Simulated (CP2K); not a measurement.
# NEXAFS of methanesulfonic acid from linear-response TDDFT

Wanted: line positions and strengths at the C K edge of methanesulfonic acid.

Main program and level: CP2K 2026.2; linear-response TDDFT with core-valence separation, all-electron GAPW.

## (1) Starting point

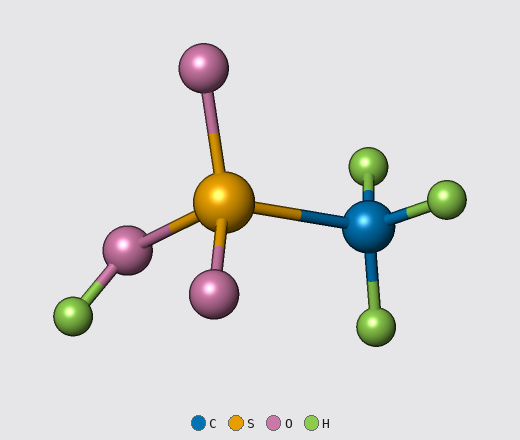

The starting structure, seen from a free direction (carbon blue, sulfur orange, oxygen pink, hydrogen green).

Bond lengths: C1–S2 1.778 Å, S2–O3 1.614 Å, S2–O4 1.443 Å, S2–O5 1.445 Å, C1–H6 1.092 Å, C1–H7 1.092 Å, C1–H8 1.092 Å, O3–H9 0.982 Å. Angles: C1–S2–O3 98.0°, C1–S2–O4 109.7°, C1–S2–O5 109.5°, O3–S2–O4 108.2°, O3–S2–O5 105.8°, O4–S2–O5 122.7°, S2–C1–H6 108.9°, S2–C1–H7 108.0°, S2–C1–H8 108.8°, H6–C1–H7 110.1°, H6–C1–H8 110.9°, H7–C1–H8 110.1°, S2–O3–H9 107.8°.

## (2) Geometry

The start structure is a rough guess, built from the bonding pattern.

File run.inp:

```
&GLOBAL
  PROJECT mol
  RUN_TYPE GEO_OPT
  PRINT_LEVEL LOW
  PREFERRED_DIAG_LIBRARY SCALAPACK
&END GLOBAL
&MOTION
  &GEO_OPT
    OPTIMIZER BFGS
    MAX_ITER 60
    MAX_FORCE 6.0E-4
    MAX_DR 6.0E-3
    RMS_DR 3.0E-3
  &END GEO_OPT
&END MOTION
&FORCE_EVAL
  &DFT
    BASIS_SET_FILE_NAME BASIS_MOLOPT_UZH
    POTENTIAL_FILE_NAME POTENTIAL_UZH
    CHARGE 0
    &MGRID
      CUTOFF 320
      REL_CUTOFF 40
    &END MGRID
    &SCF
      EPS_SCF 1.0E-6
      MAX_SCF 60
    &END SCF
    &XC
      &XC_FUNCTIONAL PBE
      &END XC_FUNCTIONAL
    &END XC
  &END DFT
  &SUBSYS
    &CELL
      ABC 11 11 11
      PERIODIC XYZ
    &END CELL
    &TOPOLOGY
      &CENTER_COORDINATES
      &END CENTER_COORDINATES
    &END TOPOLOGY
    &COORD
      C     1.122000   -0.037600   -0.128000
      S    -0.560000    0.445700    0.184500
      O    -1.289700   -0.763900   -0.596500
      O    -0.850800    1.674500   -0.514600
      O    -0.866500    0.251700    1.583200
      H     1.286400   -1.033300    0.287900
      H     1.777600    0.685500    0.361300
      H     1.295800   -0.031200   -1.205600
      H    -1.914900   -1.191400    0.027900
    &END COORD
    &KIND C
      BASIS_SET TZV2P-MOLOPT-PBE-GTH-q4
      POTENTIAL GTH-PBE-q4
    &END KIND
    &KIND S
      BASIS_SET TZV2P-MOLOPT-PBE-GTH-q6
      POTENTIAL GTH-PBE-q6
    &END KIND
    &KIND O
      BASIS_SET TZV2P-MOLOPT-PBE-GTH-q6
      POTENTIAL GTH-PBE-q6
    &END KIND
    &KIND H
      BASIS_SET TZV2P-MOLOPT-PBE-GTH-q1
      POTENTIAL GTH-PBE-q1
    &END KIND
  &END SUBSYS
&END FORCE_EVAL
```

Started as:

```
$ OMP_NUM_THREADS=2 cp2k.psmp -i run.inp -o run.out
```

Numbers of over 12 decimals in the logs are rounded to 6 here.

Output:

```text
 [... set-up and first SCF ...]
    16 DIIS/Diag.  0.29E-05    0.7     0.00000088       -66.3557694786 -6.11E-12
  *** SCF run converged in    16 steps ***
  Electronic density on regular grids:        -32.0000000425       -0.0000000425
  Core density on regular grids:               31.9999999984       -0.0000000016
  Total charge density on r-space grids:       -0.0000000441
  Total charge density g-space grids:          -0.0000000441
  Overlap energy of the core charge distribution:               1.46504e-06
[...]
Total charge density on r-space grids:        0.0000002615
  Total charge density g-space grids:           0.0000002615
  Overlap energy of the core charge distribution:               1.40344e-06
  Self energy of the core charge distribution:               -167.754867
  Core Hamiltonian energy:                                     47.466379
  Hartree energy:                                              70.023470
  Exchange-correlation energy:                                -16.092887
  Total energy:                                               -66.357903
 ENERGY| Total FORCE_EVAL ( QS ) energy [hartree]            -66.357903
```

Wall time 3.4 min (2 threads of Arm Neoverse V2, shared host); peak memory 0.75 GiB.

The optimisation converged. Bond lengths (Å): C1–S2 1.782, S2–O3 1.626, S2–O4 1.438, S2–O5 1.446, C–H 1.095, O–H 0.978.

## (3) C K edge, PBEh(45%), aug-cc-pVDZ

One atom of each bonding pattern is excited: C1 (bonded to S and 3 H).

File run.inp:

```
&GLOBAL
  PROJECT mol
  RUN_TYPE ENERGY
  PRINT_LEVEL LOW
  PREFERRED_DIAG_LIBRARY SCALAPACK
&END GLOBAL
&FORCE_EVAL
  &DFT
    BASIS_SET_FILE_NAME EMSL_BASIS_SETS
    POTENTIAL_FILE_NAME POTENTIAL
    AUTO_BASIS RI_XAS MEDIUM
    CHARGE 0
    &MGRID
      CUTOFF 300
      REL_CUTOFF 50
      NGRIDS 5
    &END MGRID
    &QS
      METHOD GAPW
    &END QS
    &POISSON
      PERIODIC NONE
      PSOLVER WAVELET
    &END POISSON
    &SCF
      SCF_GUESS ATOMIC
      EPS_SCF 1.0E-07
      MAX_SCF 60
    &END SCF
    &XC
      &XC_FUNCTIONAL
        &HYB_GGA_XC_PBEH
          _BETA 0.45
        &END HYB_GGA_XC_PBEH
      &END XC_FUNCTIONAL
      &HF
        FRACTION 0.45
        &MEMORY
          MAX_MEMORY 3600
        &END MEMORY
      &END HF
    &END XC
    &XAS_TDP
      &DONOR_STATES
        DEFINE_EXCITED BY_INDEX
        ATOM_LIST 1
        STATE_TYPES 1s
        N_SEARCH 9
        LOCALIZE
      &END DONOR_STATES
      TAMM_DANCOFF T
      N_EXCITED 30
      GRID C 150 200
      &KERNEL
        RI_REGION 3
        &XC_FUNCTIONAL
          &HYB_GGA_XC_PBEH
            _BETA 0.45
          &END HYB_GGA_XC_PBEH
        &END XC_FUNCTIONAL
        &EXACT_EXCHANGE
          FRACTION 0.45
        &END EXACT_EXCHANGE
      &END KERNEL
    &END XAS_TDP
    &LOCALIZE
    &END LOCALIZE
  &END DFT
  &SUBSYS
    &CELL
      ABC 12 12 12
      PERIODIC NONE
    &END CELL
    &TOPOLOGY
      &CENTER_COORDINATES
      &END CENTER_COORDINATES
    &END TOPOLOGY
    &COORD
      C     1.113741   -0.039577   -0.101404
      S    -0.578796    0.453008    0.160758
      O    -1.373681   -0.711862   -0.648086
      O    -0.820030    1.677823   -0.553162
      O    -0.912222    0.302480    1.559749
      H     1.278807   -1.016076    0.365647
      H     1.742341    0.723787    0.371774
      H     1.303161   -0.076948   -1.179397
      H    -1.753321   -1.312636    0.024120
    &END COORD
    &KIND C
      BASIS_SET aug-cc-pVDZ
      POTENTIAL ALL
    &END KIND
    &KIND S
      BASIS_SET aug-cc-pVDZ
      POTENTIAL ALL
    &END KIND
    &KIND O
      BASIS_SET aug-cc-pVDZ
      POTENTIAL ALL
    &END KIND
    &KIND H
      BASIS_SET aug-cc-pVDZ
      POTENTIAL ALL
    &END KIND
  &END SUBSYS
&END FORCE_EVAL
```

Output:

```text
[banner, memory and clock lines left out]
 [... set-up lines ...]
 [... banner ...]
 TOTAL NUMBERS AND MAXIMUM NUMBERS
  Total number of            - Atomic kinds:                                   4
                             - Atoms:                                          9
                             - Shell sets:                                    60
                             - Shells:                                        67
                             - Primitive Cartesian functions:                120
                             - Cartesian basis functions:                    165
                             - Spherical basis functions:                    155
  Maximum angular momentum of the orbital basis functions:                     2
 SCF PARAMETERS         Density guess:                                    ATOMIC
                        max_scf:                                              60
                        max_scf_history:                                       0
                        max_diis:                                              4
                        eps_scf:                                        1.00E-07
                        eps_scf_history:                                0.00E+00
                        eps_diis:                                       1.00E-01
                        eps_eigval:                                     1.00E-05
                        level_shift [a.u.]:                             0.000000
                        Mixing method:                           DIRECT_P_MIXING
                        No outer SCF
 Extrapolation method: initial_guess
 Number of electrons:                                                         50
 Number of occupied orbitals:                                                 25
 Number of molecular orbitals:                                                25
 Number of orbital functions:                                                155
 Number of independent orbital functions:                                    155
 SCF WAVEFUNCTION OPTIMIZATION
  Step     Update method      Time    Convergence         Total energy    Change
     1 P_Mix/Diag. 0.40E+00   10.5     0.46161991      -665.4820790248 -6.65E+02
     2 P_Mix/Diag. 0.40E+00    2.1     0.26153907      -664.7240480338  7.58E-01
     3 P_Mix/Diag. 0.40E+00    1.9     0.15745997      -664.3614975952  3.63E-01
     4 P_Mix/Diag. 0.40E+00    1.9     0.09337736      -664.1812054706  1.80E-01
     5 DIIS/Diag.  0.60E-02    1.9     0.05253946      -664.0868895683  9.43E-02
     6 DIIS/Diag.  0.23E-02    1.9     0.00246766      -663.9658672644  1.21E-01
     7 DIIS/Diag.  0.11E-02    1.9     0.00116575      -663.9658797119 -1.24E-05
     8 DIIS/Diag.  0.17E-02    1.9     0.00092003      -663.9658776728  2.04E-06
     9 DIIS/Diag.  0.88E-04    1.9     0.00005173      -663.9658812806 -3.61E-06
    10 DIIS/Diag.  0.73E-04    1.9     0.00002823      -663.9658812910 -1.04E-08
    11 DIIS/Diag.  0.31E-04    1.9     0.00000901      -663.9658812931 -2.12E-09
    12 DIIS/Diag.  0.49E-05    1.9     0.00000198      -663.9658812935 -3.51E-10
    13 DIIS/Diag.  0.29E-05    1.9     0.00000121      -663.9658812935 -1.85E-11
    14 DIIS/Diag.  0.14E-05    1.9     0.00000047      -663.9658812935 -3.98E-12
    15 DIIS/Diag.  0.24E-06    1.8     0.00000011      -663.9658812935 -5.68E-13
    16 DIIS/Diag.  0.19E-06    1.9     0.00000009      -663.9658812935  3.41E-13
  *** SCF run converged in    16 steps ***
  Electronic density on regular grids:        -35.6748637011       14.3251362989
  Core density on regular grids:               50.0000000000       -0.0000000000
  Hard and soft densities (Lebedev):         -149.5298535761     -135.2047173963
  Total Rho_soft + Rho1_hard - Rho1_soft      -49.9999998809
  Total charge density (r-space):               0.0000001191
  Total Rho_soft + Rho0_soft (g-space):         0.0000002132
  Overlap energy of the core charge distribution:               4.49745e-06
  Self energy of the core charge distribution:               -425.428495
  Core Hamiltonian energy:                                   -252.775334
  Hartree energy:                                             122.944776
  Exchange-correlation energy:                                -11.383196
  Hartree-Fock Exchange energy:                               -25.381156
  GAPW| Exc from hard and soft atomic rho1:                   -21.347157
  GAPW| local Eh = 1 center integrals:                        -50.595323
  Total energy:                                              -663.965881
  !===========================================================================!
  !                              XAS TDP                                      !
  !    Starting TDDFPT driven X-rays absorption spectroscopy calculations     !
  !===========================================================================!
  # Create and initialize the XAS_TDP environment
 LOCALIZE| The spread relative to a set of orbitals is computed
 LOCALIZE| Orbitals to be localized: Those with index between          1 and        9
 LOCALIZE| Spread defined by the Berry phase operator
 LOCALIZE| Optimal unitary transformation generated by Jacobi algorithm
  XAS_TDP| Reference calculation: Restricted Closed-Shell Kohn-Sham
  XAS_TDP| Tamm-Dancoff Approximation (TDA): On
  XAS_TDP| Transition Dipole Representation: VELOCITY
  XAS_TDP| EPS_PGF_XAS: 1.0E-05 (= EPS_PGF_ORB)
  XAS_TDP| EPS_FILTER: 1.0E-10
  XAS_TDP| Radial Grid(s) Info: Kind,  na,  nr
                                   C, 150, 200
  XAS_TDP| RI Region's Radius:  3.00 Ang
  XAS_TDP| XC Kernel Functional(s) used for the kernel:
 [... set-up lines ...]
  XAS_TDP| Exact Exchange Kernel: Yes
  EXACT_EXCHANGE| Scale: 0.450
  EXACT_EXCHANGE| Potential : Coulomb
  EXACT_EXCHANGE| EPS_SCREENING: 1.0E-08
  XAS_TDP| Overlap matrix occupation:  1.00
  # Localizing core orbitals for better identification
    Spread Functional     sum_in -w_i ln(|z_in|^2)    sum_in w_i(1-|z_in|^2)
                          sum_in w_i(1-|z_in|^2)/n
    Initial Spread (Berry) :                 1.2724723012        1.2688025648
                                             0.1409780628
    Localization by iterative Jacobi rotation
    Localization  for spin   1 converged in   2277 iterations
    Spread Functional     sum_in -w_i ln(|z_in|^2)    sum_in w_i(1-|z_in|^2)
                          sum_in w_i(1-|z_in|^2)/n
    Total Spread (Berry) :                   1.0641293115        1.0618722036
                                             0.1179858004
  # Diagonalize localized MOs wrt the KS matrix in the subspace of each excited
    atom for better donor state identification.
  # Assign the relevant subset of the    9  lowest energy MOs to excited atoms
                    Associated    Associated        Distance to   MO spread (Ang^2)
  Spin  MO index    atom index     atom kind    MO center (Ang)   -w_i ln(|z_ij|^2)
     1         5             1             C          1.760E-05           2.756E-02
  # Integrating the xc kernel on the atomic grids ...
      Excited atom, natoms in RI_REGION:
                 1                    8
  # Computing the RI 3-center Coulomb integrals ...
  # Computing the RI 3-center Exchange integrals for batch    1(/   1) of 1 atoms of kind: C
  # Start of calculations for donor state of type 1s for atom   1 of kind C
    The following localized MO(s) have been associated with the donor state(s)
    based on the overlap with the components of a minimal STO basis:
                                             Spin   MO index     overlap(sum)
                                                1          5          0.99270
    The next best overlap for spin 1 is 0.00000 for MO with index    1
    Mulliken population analysis retricted to the associated MO(s) yields:
                                                  Spin  MO index     charge
                                                     1         5      0.993
    Calculations done:
    First singlet XAS excitation energy (eV):                284.528859
  !===========================================================================!
  !     End of TDDFPT driven X-rays absorption spectroscopy calculations      !
  !===========================================================================!
 ENERGY| Total FORCE_EVAL ( QS ) energy [hartree]           -663.965881
```

Wall time 46 s (2 threads); peak memory 1.5 GiB; 76 s of CPU time.

155 basis functions. The leading line of an atom is its first one with 35 % of the strongest within 2.5 eV of its lowest line over the strength cut. The first lines with a strength over 0.0015, states within 0.01 eV together:

```csv
atom,energy (eV),states,"strength, one atom"
C1 (bonded to S and 3 H),284.53,1,0.0475
,285.51,1,0.0211
,285.60,1,0.0248
,286.16,1,0.0041
,286.60,1,0.0075
,287.55,1,0.0062
,287.78,1,0.0032
```

On this uncorrected scale the thresholds (GW2X ionisation energy less its shift, from the run below) lie at C1 287.5 eV; lines above them are discretised continuum.

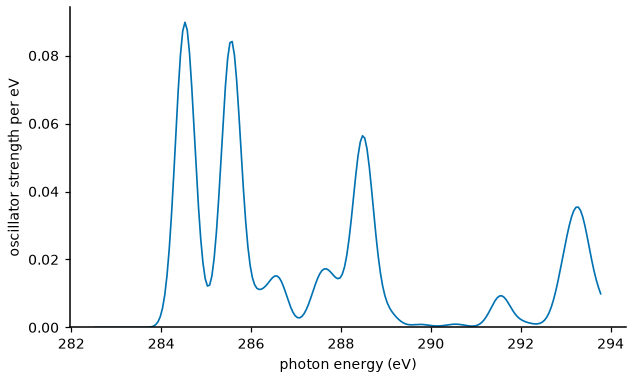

The C K spectrum of all atoms, Gaussian full width 0.5 eV.

## (4) GW2X correction, C K edge

Changed: GW2X switched on. The orbitals of the earlier run with this functional and basis are copied in, so most of the SCF is skipped.

run.inp, as its differences from that of step 3:

```diff
@@ -25,3 +25,3 @@
     &SCF
-      SCF_GUESS ATOMIC
+      SCF_GUESS RESTART
       EPS_SCF 1.0E-07
@@ -64,2 +64,4 @@
       &END KERNEL
+      &GW2X
+      &END GW2X
     &END XAS_TDP
```

Output:

```text
 [... SCF ...]
 Total energy:                                              -663.965881
 [...]
  # Start of calculations for donor state of type 1s for atom   1 of kind C
    The following localized MO(s) have been associated with the donor state(s)
    based on the overlap with the components of a minimal STO basis:
                                             Spin   MO index     overlap(sum)
                                                1          5          0.99270
    The next best overlap for spin 1 is 0.00000 for MO with index    1
    Mulliken population analysis retricted to the associated MO(s) yields:
                                                  Spin  MO index     charge
                                                     1         5      0.993
    - GW2X correction for donor MO with spin  1 and MO index    5:
                             iteration                convergence (eV)
                                     1                       11.459245
                                     2                        1.405909
                                     3                        0.010224
                                     4                        0.000001
      Final GW2X shift for this donor MO (eV):   6.220784
    Calculations done:
    First singlet XAS excitation energy (eV):                290.749644
    Ionization potentials for XPS (GW2X):                    293.702776
  !===========================================================================!
  !     End of TDDFPT driven X-rays absorption spectroscopy calculations      !
  !===========================================================================!
 ENERGY| Total FORCE_EVAL ( QS ) energy [hartree]           -662.256941
```

Run time: 18 s. Hardware: 2 threads; peak memory 1.5 GiB.

The closing ENERGY line (-662.257 Ha) differs from the SCF total energy (-663.966 Ha); it is printed after the GW2X step and isn't used here.

Against PBEh(45%) in aug-cc-pVDZ, the leading line moves by +6.22 eV, to 290.75 eV.

```csv
atom,GW2X shift (eV),core ionisation energy (eV),leading line (eV),term value (eV)
C1,6.22,293.70,290.75,2.95
```

## (5) Another functional, C K edge

Changed: functional from PBEh(45%) to BHandHLYP.

run.inp, as its differences from that of step 3:

```diff
@@ -31,8 +31,7 @@
       &XC_FUNCTIONAL
-        &HYB_GGA_XC_PBEH
-          _BETA 0.45
-        &END HYB_GGA_XC_PBEH
+        &HYB_GGA_XC_BHANDHLYP
+        &END HYB_GGA_XC_BHANDHLYP
       &END XC_FUNCTIONAL
       &HF
-        FRACTION 0.45
+        FRACTION 0.5
         &MEMORY
@@ -56,8 +55,7 @@
         &XC_FUNCTIONAL
-          &HYB_GGA_XC_PBEH
-            _BETA 0.45
-          &END HYB_GGA_XC_PBEH
+          &HYB_GGA_XC_BHANDHLYP
+          &END HYB_GGA_XC_BHANDHLYP
         &END XC_FUNCTIONAL
         &EXACT_EXCHANGE
-          FRACTION 0.45
+          FRACTION 0.5
         &END EXACT_EXCHANGE
```

Output:

```text
 [... SCF ...]
 Total energy:                                              -664.203652
 [...]
  # Start of calculations for donor state of type 1s for atom   1 of kind C
    The following localized MO(s) have been associated with the donor state(s)
    based on the overlap with the components of a minimal STO basis:
                                             Spin   MO index     overlap(sum)
                                                1          5          0.99261
    The next best overlap for spin 1 is 0.00000 for MO with index    1
    Mulliken population analysis retricted to the associated MO(s) yields:
                                                  Spin  MO index     charge
                                                     1         5      0.993
    Calculations done:
    First singlet XAS excitation energy (eV):                286.582169
  !===========================================================================!
  !     End of TDDFPT driven X-rays absorption spectroscopy calculations      !
  !===========================================================================!
 ENERGY| Total FORCE_EVAL ( QS ) energy [hartree]           -664.203652
```

The job ended after 48 s (2 threads; peak memory 1.5 GiB).

Against PBEh(45%) in aug-cc-pVDZ, the leading line moves by +2.05 eV, to 286.58 eV; the strength of C1's goes from 0.0475 to 0.0517. The next line of C1 over the strength cut lies 0.43 eV higher, against 0.98.

[end of part 1 of 2]

[Banner, clock and machine lines of the logs are left out without a mark of their own.]

[Logs are printed without paths, hosts, clocks, repeated set-up lines and the standing remarks that a program may print on its own settings, such as how far it seeks lower states.]

[Hosts, paths, dates, database ids (printed as entryN), source tags and the programs' standing remarks are cut or masked in the printed files.]
